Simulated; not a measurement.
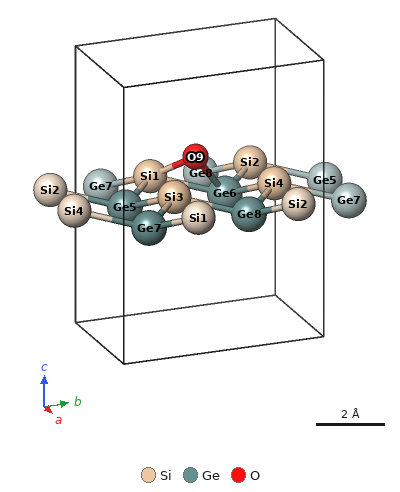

*The structure as given in the input (ball-and-stick view of the cell of the calculation, with the vacuum cut short, seen slightly off an axis; neighbours outside the cell are drawn fainter; atoms are numbered from 1 in the order of the input).*

## Single-point calculation of Ge$_{4}$Si$_{4}$O (part 1 of 2)

System: Ge$_{4}$Si$_{4}$O (slab, 9 atoms in the cell).
Method: DFT, PBE, dispersion d3bj, plane waves, PAW, PAW set soft_1, spin-polarised.

Figures and captions count atoms from 1; the log counts them from 0 in places.

## Output
```
Engine: dft, x86_64-unknown-linux-gnu
Pseudopotentials: kind: paw
Pseudopotential: Si, paw, valence charge 4, recommended cutoff 420 eV (normal), [file]
Pseudopotential: Ge, paw, valence charge 14, recommended cutoff 420 eV (normal), [file]
Pseudopotential: O, paw, valence charge 6, recommended cutoff 420 eV (normal), [file]
Functional definition: PBE
  parameter kappa = 0.804
  parameter beta = 0.06672455060314922
  exchange = pbe_x(kappa = kappa, mu = beta*pi^2/3)
  correlation = pbe_c(beta = beta)
Crystal: 9 atoms, lattice volume = 856.662 Å³
Basis set: ecut = 420 eV, 16715 PW (Γ), exchange–correlation on 216×216×432 points (64 copies of the dense FFT grid, shifted against one another)
Bands: 49, of which v1, the nominal top of the filled ones, is band 39 counted from 1 (38 counted from 0)
Symmetry: 1 space group operations
k-points: 20 of 36 (time reversal used)
Non-local potential: Si, projectors of the file, l = 0: 2, l = 1: 2, l = 2: 1
Non-local potential: Ge, projectors of the file, l = 0: 2, l = 1: 2, l = 2: 3, l = 3: 1
Non-local potential: O, projectors of the file, l = 0: 2, l = 1: 2, l = 2: 1
PAW form: soft (Blöchl's): semilocal exchange-correlation on the pseudo side does not see the compensation charge
PAW one-centre angular grid: Si, 110 points (default); XC on 64 Gauss nodes
PAW one-centre angular grid: Ge, 590 points (default); XC on 64 Gauss nodes
PAW one-centre angular grid: O, 110 points (default); XC on 64 Gauss nodes
Initial density: superposition of atomic densities (neutral atoms: chi_scale 0, normalization atom)
Starting moments: Σ|m| = 1.8 μB on 9 of 9 sites
Initial wavefunctions: pseudopotential atomic-orbital guess
Functional: x = pbe(κ = 0.804, μ = 0.2195149727645171), c = pbe(β = 0.06672455060314922)
SCF iter   1: F=—  HF=-20287.852820 eV  |F-HF|=—  |Δ(HF+E_count)|=         —  Δρ=1.95e-2 (↑1.58e-2 ↓1.95e-2)  dr2=1.23e1  dr2_m=3.47e-1  M=0.040 μB ∫|m|=0.157 μB  β_m=0.30  ethr=3.10e-3  p=0.000 e·Å  D=1.19e-6 V/Å  ΔV_dip=-0.00 eV  dr2_dipole=1.07e-1  V_vac-E_F(+/−)=6.22/6.22 eV  ⟨swp⟩=13.6  Hψ=10818  notcnv=0
efield: sawtooth ramp at fractional position 0.7707 (placed from the atoms, in the widest stretch of the axis that holds none; the zero of the levels goes with the place), width 0.0400; the density the first Hamiltonian is built on has a dipole p = 0.000 e·Å; the dipole correction subtracts the counter field D = 1.19e-6 V/Å, which shifts the + side's vacuum level by -0.00 eV against the − side's; the planar-averaged density in the ramp window peaks in size at 1.4e-6 e/Å³
preconditioner: auto → Resta (q_TF=auto, 1.830 Å⁻¹)  ε∞=2.0  [insulator: Δε(μ)=0.107 eV  Ē_g=7.732 eV  σ=0.100 eV  W_gap=0.54  n_scr=92 (ndim 8)  ℏωp=7.6 eV  f_vac=0.677  D(μ)=0.96/eV (n_scr^D=2)  ε∞_Penn≈2.0  vacuum switching on, ρ_ref=4.3e-3 e/Å³]
spin=Collinear: Resta preconditioning applied to the charge; magnetization (m = ρ↑ − ρ↓) channel mixes plain (no charge-response kernel on spin).
SCF iter   2: F=—  HF=-20285.768486 eV  |F-HF|=—  |Δ(HF+E_count)|=    2.08e0  Δρ=1.01e-2 (↑1.01e-2 ↓9.83e-3)  dr2=2.47e0  dr2_m=1.72e-1  M=0.017 μB ∫|m|=0.142 μB  β_m=0.30  ethr=3.10e-3  p=-0.165 e·Å  D=-3.48e-2 V/Å  ΔV_dip=0.56 eV  dr2_dipole=4.11e-2  V_vac-E_F(+/−)=5.80/5.24 eV  ⟨swp⟩=4.1  Hψ=3858  notcnv=0  defer=90  κ⁻¹=1.0e0(r=1)
SCF iter   3: F=—  HF=-20285.472727 eV  |F-HF|=—  |Δ(HF+E_count)|=   2.96e-1  Δρ=6.50e-3 (↑5.59e-3 ↓6.50e-3)  dr2=9.50e-1  dr2_m=8.55e-2  M=0.018 μB ∫|m|=0.119 μB  β_m=0.30  ethr=3.10e-3  p=-0.085 e·Å  D=-1.79e-2 V/Å  ΔV_dip=0.29 eV  dr2_dipole=1.27e-3  V_vac-E_F(+/−)=5.59/5.30 eV  ⟨swp⟩=2.9  Hψ=2694  notcnv=0  defer=92  κ⁻¹=1.7e-2(r=2)
SCF iter   4: F=—  HF=-20285.271800 eV  |F-HF|=—  |Δ(HF+E_count)|=   2.01e-1  Δρ=3.25e-3 (↑3.25e-3 ↓2.93e-3)  dr2=1.26e-1  dr2_m=4.23e-2  M=0.020 μB ∫|m|=0.104 μB  β_m=0.30  ethr=1.22e-3  p=-0.107 e·Å  D=-2.25e-2 V/Å  ΔV_dip=0.36 eV  dr2_dipole=2.50e-5  V_vac-E_F(+/−)=5.06/4.70 eV  ⟨swp⟩=3.0  Hψ=2983  notcnv=0  defer=92  κ⁻¹=1.7e-3(r=3)
SCF iter   5: F=—  HF=-20285.268836 eV  |F-HF|=—  |Δ(HF+E_count)|=   2.96e-3  Δρ=2.22e-3 (↑1.56e-3 ↓2.22e-3)  dr2=4.00e-2  dr2_m=2.14e-2  M=0.016 μB ∫|m|=0.088 μB  β_m=0.30  ethr=1.61e-4  p=-0.115 e·Å  D=-2.42e-2 V/Å  ΔV_dip=0.39 eV  dr2_dipole=4.28e-4  V_vac-E_F(+/−)=5.05/4.66 eV  ⟨swp⟩=2.1  Hψ=3230  notcnv=0  defer=87  κ⁻¹=4.8e-4(r=4)
SCF iter   6: F=—  HF=-20285.268020 eV  |F-HF|=—  |Δ(HF+E_count)|=   8.16e-4  Δρ=1.24e-3 (↑1.21e-3 ↓1.24e-3)  dr2=4.32e-3  dr2_m=1.08e-2  M=0.012 μB ∫|m|=0.076 μB  β_m=0.30  ethr=5.13e-5  p=-0.122 e·Å  D=-2.58e-2 V/Å  ΔV_dip=0.42 eV  dr2_dipole=1.42e-5  V_vac-E_F(+/−)=5.01/4.59 eV  ⟨swp⟩=2.0  Hψ=2677  notcnv=0  defer=87  κ⁻¹=1.0e-4(r=5)
SCF iter   7: F=—  HF=-20285.270115 eV  |F-HF|=—  |Δ(HF+E_count)|=   2.10e-3  Δρ=8.54e-4 (↑8.54e-4 ↓8.40e-4)  dr2=5.20e-4  dr2_m=5.53e-3  M=0.009 μB ∫|m|=0.065 μB  β_m=0.31  ethr=5.53e-6  p=-0.123 e·Å  D=-2.60e-2 V/Å  ΔV_dip=0.42 eV  dr2_dipole=4.08e-6  V_vac-E_F(+/−)=4.98/4.57 eV  ⟨swp⟩=2.3  Hψ=2360  notcnv=0  defer=87
Mixer restart at iter 7: flushing history
spin-set hold released at iteration 7 (site moments contracting): the magnetisation degrees of freedom join the quasi-Newton model from the next iteration; the mixer history was flushed
SCF iter   8: F=—  HF=-20285.270855 eV  |F-HF|=—  |Δ(HF+E_count)|=   7.40e-4  Δρ=6.23e-4 (↑5.73e-4 ↓6.23e-4)  dr2=2.16e-4  dr2_m=2.76e-3  M=0.007 μB ∫|m|=0.056 μB  β_m=0.32  ethr=6.66e-7  p=-0.122 e·Å  D=-2.57e-2 V/Å  ΔV_dip=0.41 eV  dr2_dipole=2.63e-7  V_vac-E_F(+/−)=4.98/4.57 eV  ⟨swp⟩=2.0  Hψ=2357  notcnv=0  defer=87  κ⁻¹=1.0e0(r=1)
density mixer auto → broyden: gapped, with many states about μ (density of states about μ 0.52 of a free-electron gas's, 92 screened modes)
SCF iter   9: F=—  HF=-20285.271615 eV  |F-HF|=—  |Δ(HF+E_count)|=   7.60e-4  Δρ=2.75e-4 (↑2.75e-4 ↓2.00e-4)  dr2=3.01e-4  dr2_m=4.04e-4  M=0.003 μB ∫|m|=0.039 μB  β_m=0.30  ethr=2.77e-7  p=-0.122 e·Å  D=-2.59e-2 V/Å  ΔV_dip=0.42 eV  dr2_dipole=8.59e-6  V_vac-E_F(+/−)=4.97/4.56 eV  ⟨swp⟩=2.0  Hψ=2552  notcnv=0  defer=87  κ⁻¹=4.6e-1(r=2)
SCF iter  10: F=—  HF=-20285.271755 eV  |F-HF|=—  |Δ(HF+E_count)|=   1.41e-4  Δρ=7.24e-5 (↑7.24e-5 ↓7.09e-5)  dr2=6.37e-6  dr2_m=3.96e-5  M=0.001 μB ∫|m|=0.027 μB  β_m=0.30  ethr=2.77e-7  p=-0.121 e·Å  D=-2.56e-2 V/Å  ΔV_dip=0.41 eV  dr2_dipole=3.67e-8  V_vac-E_F(+/−)=4.97/4.56 eV  ⟨swp⟩=2.0  Hψ=2429  notcnv=0  defer=87  κ⁻¹=4.4e-3(r=3)
SCF iter  11: F=—  HF=-20285.271909 eV  |F-HF|=—  |Δ(HF+E_count)|=   1.54e-4  Δρ=5.16e-5 (↑5.16e-5 ↓4.94e-5)  dr2=1.61e-6  dr2_m=1.98e-5  M=0.001 μB ∫|m|=0.021 μB  β_m=0.30  ethr=8.16e-9  p=-0.121 e·Å  D=-2.56e-2 V/Å  ΔV_dip=0.41 eV  dr2_dipole=5.22e-10  V_vac-E_F(+/−)=4.97/4.56 eV  ⟨swp⟩=2.5  Hψ=3440  notcnv=0  defer=87  κ⁻¹=1.6e-3(r=4)
SCF iter  12: F=—  HF=-20285.271943 eV  |F-HF|=—  |Δ(HF+E_count)|=   3.36e-5  Δρ=1.55e-5 (↑1.35e-5 ↓1.55e-5)  dr2=6.57e-7  dr2_m=1.58e-6  M=0.000 μB ∫|m|=0.009 μB  β_m=0.30  ethr=2.06e-9  p=-0.121 e·Å  D=-2.56e-2 V/Å  ΔV_dip=0.41 eV  dr2_dipole=1.29e-8  V_vac-E_F(+/−)=4.97/4.56 eV  ⟨swp⟩=3.0  Hψ=4199  notcnv=0  defer=87  κ⁻¹=1.1e-4(r=5)
SCF iter  13: F=—  HF=-20285.271947 eV  |F-HF|=—  |Δ(HF+E_count)|=   4.08e-6  Δρ=8.14e-6 (↑7.21e-6 ↓8.14e-6)  dr2=1.52e-7  dr2_m=4.45e-7  M=0.000 μB ∫|m|=0.006 μB  β_m=0.94  ethr=8.43e-10  p=-0.121 e·Å  D=-2.56e-2 V/Å  ΔV_dip=0.41 eV  dr2_dipole=8.20e-10  V_vac-E_F(+/−)=4.97/4.56 eV  ⟨swp⟩=3.1  Hψ=3567  notcnv=0  defer=87  κ⁻¹=1.6e-5(r=6)
SCF iter  14: F=—  HF=-20285.271949 eV  |F-HF|=—  |Δ(HF+E_count)|=   2.22e-6  Δρ=3.65e-6 (↑3.65e-6 ↓3.39e-6)  dr2=5.64e-8  dr2_m=9.06e-8  M=0.000 μB ∫|m|=0.003 μB  β_m=0.32  ethr=1.28e-10  p=-0.121 e·Å  D=-2.56e-2 V/Å  ΔV_dip=0.41 eV  dr2_dipole=3.79e-11  V_vac-E_F(+/−)=4.97/4.56 eV  ⟨swp⟩=19.8  Hψ=10990  notcnv=0  κ⁻¹=9.8e-6(r=7)
SCF iter  15: F=—  HF=-20285.271950 eV  |F-HF|=—  |Δ(HF+E_count)|=   6.05e-7  Δρ=1.19e-6 (↑1.19e-6 ↓1.19e-6)  dr2=9.52e-9  dr2_m=9.69e-9  M=0.000 μB ∫|m|=0.000 μB  β_m=0.31  ethr=7.24e-11  p=-0.121 e·Å  D=-2.56e-2 V/Å  ΔV_dip=0.41 eV  dr2_dipole=2.38e-11  V_vac-E_F(+/−)=4.97/4.56 eV  ⟨swp⟩=6.7  Hψ=7914  notcnv=0  κ⁻¹=1.8e-6(r=8)
SCF iter  16: F=—  HF=-20285.271950 eV  |F-HF|=—  |Δ(HF+E_count)|=   3.38e-8  Δρ=6.83e-7 (↑6.58e-7 ↓6.83e-7)  dr2=1.86e-9  dr2_m=3.25e-9  M=0.000 μB ∫|m|=0.000 μB  β_m=0.30  ethr=1.22e-11  p=-0.121 e·Å  D=-2.56e-2 V/Å  ΔV_dip=0.41 eV  dr2_dipole=7.83e-12  V_vac-E_F(+/−)=4.97/4.56 eV  ⟨swp⟩=4.3  Hψ=5205  notcnv=0  κ⁻¹=1.5e-6(r=8)
SCF iter  17: F=—  HF=-20285.271950 eV  |F-HF|=—  |Δ(HF+E_count)|=   1.23e-8  Δρ=2.00e-7 (↑1.83e-7 ↓2.00e-7)  dr2=1.41e-10  dr2_m=2.66e-10  M=-0.000 μB ∫|m|=0.000 μB  β_m=0.30  ethr=2.39e-12  p=-0.121 e·Å  D=-2.56e-2 V/Å  ΔV_dip=0.41 eV  dr2_dipole=4.44e-13  V_vac-E_F(+/−)=4.97/4.56 eV  ⟨swp⟩=3.0  Hψ=4442  notcnv=0  κ⁻¹=1.2e-6(r=8)
SCF iter  18: F=—  HF=-20285.271950 eV  |F-HF|=—  |Δ(HF+E_count)|=  6.04e-10  Δρ=1.24e-7 (↑1.15e-7 ↓1.24e-7)  dr2=1.94e-11  dr2_m=1.09e-10  M=-0.000 μB ∫|m|=0.000 μB  β_m=0.32  ethr=1.00e-12  p=-0.121 e·Å  D=-2.56e-2 V/Å  ΔV_dip=0.41 eV  dr2_dipole=3.59e-14  V_vac-E_F(+/−)=4.97/4.56 eV  ⟨swp⟩=2.0  Hψ=3681  notcnv=0  κ⁻¹=1.4e-6(r=8)
SCF iter  19: F=-20285.271950 eV  HF=-20285.271950 eV  |F-HF|=5.09e-11  |Δ(HF+E_count)|=  2.36e-10  Δρ=6.26e-8 (↑6.26e-8 ↓6.08e-8)  dr2=6.86e-12  dr2_m=2.89e-11  M=-0.000 μB ∫|m|=0.000 μB  ethr=1.00e-12  p=-0.121 e·Å  D=-2.56e-2 V/Å  ΔV_dip=0.41 eV  dr2_dipole=2.58e-15  V_vac-E_F(+/−)=4.97/4.56 eV  ⟨swp⟩=2.0  Hψ=3520  notcnv=0
SCF 1 converged in 19 iterations: F = -20285.271950 eV  dr2 = 6.86e-12
  greatest PAW one-centre occupation: 0.998 electrons in one spin orbital (limit 2), on the Ge atom at site 5 (counted from 0), in its partial waves of l = 2
```

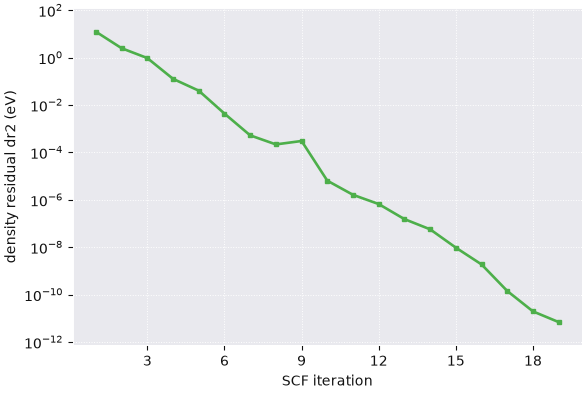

*Convergence of the self-consistent field: density residual dr2 against the SCF iteration.*

The residual falls almost steadily, with no more than small rises.

The run behind this (9 atoms in its input) took 72 s of wall time on 2 threads of Intel Xeon 6975P-C (Granite Rapids), with a peak memory of 2.2 GiB. Command: `dft run input.yaml --threads 2 --pin off --max-ram 6144MiB --backend cpu --events-out ev --progress --plain --runs-dir out`. The host was shared with other jobs. The program was a development build.
